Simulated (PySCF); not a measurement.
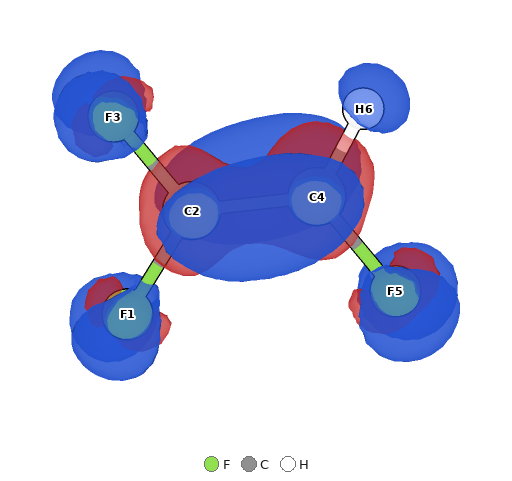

Figure. C₂HF₃, SMILES `FC(F)=CF`. Fukui function f⁻ = ρ(N) − ρ(N−1) at fixed geometry, surfaces at ±0.04 e/Å³ (blue positive, red negative).

Method: PBE/def2-TZVP; geometry: GFN2-xTB; program: PySCF. No frequency check shows the geometry to be a minimum.

Geometry (Å), atoms numbered from 1:

```
F1       0.6788    1.2589    0.0000
C2       0.4241   -0.0353    0.0000
F3       1.5466   -0.7383    0.0000
C4      -0.7669   -0.6110    0.0000
F5      -1.8963    0.0970    0.0000
H6      -0.9050   -1.6803    0.0000
```

Question: On which atoms does the density change most on removal of an electron?

Answer: f⁻ (Hirshfeld-condensed) is largest on C4 (0.24), C2 (0.20) and F5 (0.17); the vertical ionisation energy is 10.05 eV (the stability of the cation's solution wasn't checked). Condensed values hint at sites of electrophilic attack but needn't mark the atom that reacts. Shares this close don't rank the sites. Orbital relaxation makes it negative in places (0.14 e in all).

```tsv
atom	f⁻	charge
F1	+0.14	−0.05
C2	+0.20	+0.13
F3	+0.15	−0.06
C4	+0.24	−0.01
F5	+0.17	−0.07
H6	+0.09	+0.06
```

Cost of the run: 32 s on 1 thread of Intel(R) Xeon(R) Platinum 8375C CPU @ 2.90GHz (Ice Lake), with other jobs on the host, peak memory 0.56 GiB.
